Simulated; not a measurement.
# Relaxation around Cr on the Al site in AlP

Cr on the Al site in AlP, a crystal with space group F4̄3m: neutral, in a supercell of 32 atoms whose total spin moment was set to 3 μB. The atoms were relaxed with PBE.

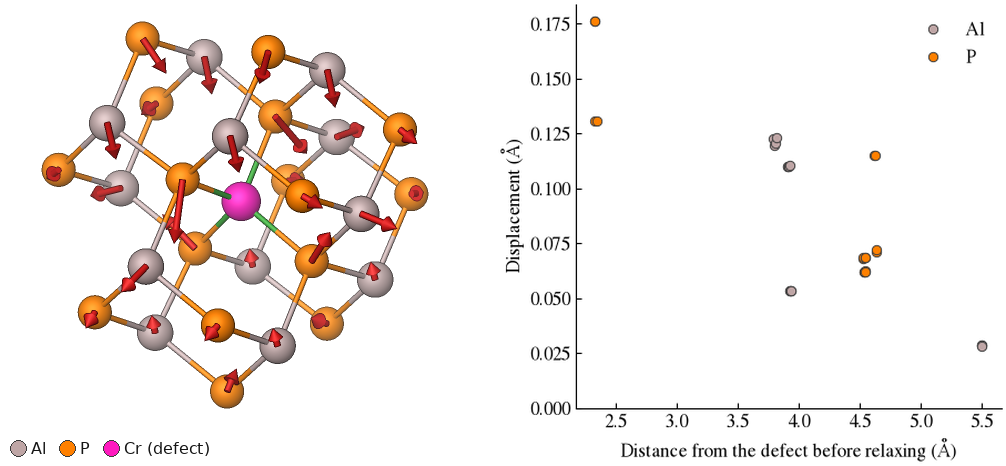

Left: the surroundings of the defect before relaxing, with arrows 9 times as long as the displacements. Right: how far each other atom moves.

The nearest neighbours of the Cr atom are four P. Their distance from it stays at 2.34 Å. Most of their motion is sideways. The largest displacement of another atom is 0.18 Å; beyond 4.8 Å, half the shortest distance between a defect and its periodic image, no atom moves by more than 0.03 Å.

The run (relaxation of atoms, from a saved state, PBE, spin-polarised, Al15CrP16, 32 atoms, k-mesh 1×1×1, cutoff 420 eV) took 15 s on 4 threads of Intel Xeon 6975P-C (Granite Rapids), shared host. The earlier runs whose files it reads are not counted.
